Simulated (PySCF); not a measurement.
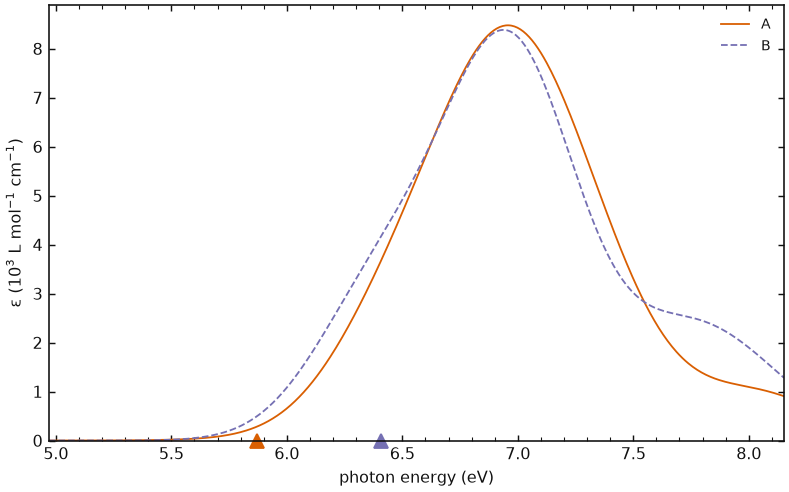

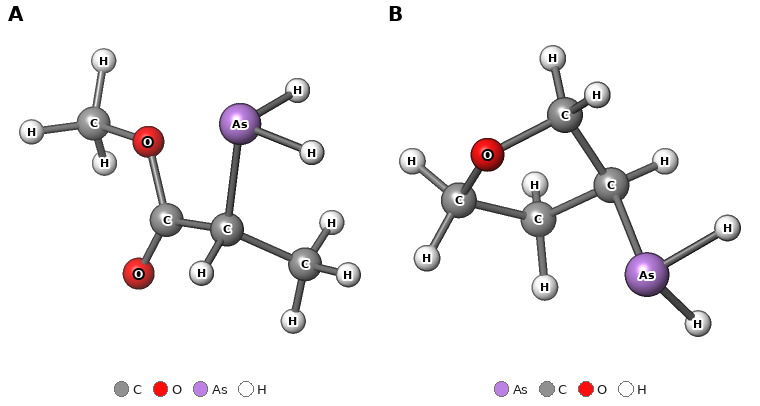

Related molecules: A is C₄H₉AsO₂, SMILES COC(=O)[C@@H](C)[AsH2]; B is C₄H₉AsO, SMILES [AsH2][C@H]1CCOC1. Vertical TDDFT absorption, CAM-B3LYP/def2-SVPD in PySCF, at a GFN2-xTB geometry (no frequency check); Gaussians of 1/e half-width 0.40 eV, triangles mark S1, and the range ends where the computed states of one molecule run out.

How does the lowest singlet move?

A: 5.87 eV (f = 0.001, mainly HOMO−1 → LUMO+1 (52 %)); B: 6.41 eV (f = 0.074, mainly HOMO → LUMO (80 %)). From A to B it shifts 0.54 eV to the blue, but one of these states is bright and the other nearly dark, so it isn't one band that moves.

And the brightest state of each within the range drawn?

A: S4 at 6.95 eV, f = 0.12; B: S3 at 6.97 eV, f = 0.12.

Limits of at least one run: core orbitals are frozen in the response; one conformer of a flexible molecule; the tight-binding geometry is rougher than a DFT one and adds to the error.

Cost: of two timed runs behind this (TDDFT CAM-B3LYP/def2-SVPD; inputs of 15 to 16 atoms), the shorter took 2.9 min of wall time and the longer 3.6 min, on one thread of Intel Xeon at 2.5 GHz. The hosts were shared with other jobs, which can slow a run.
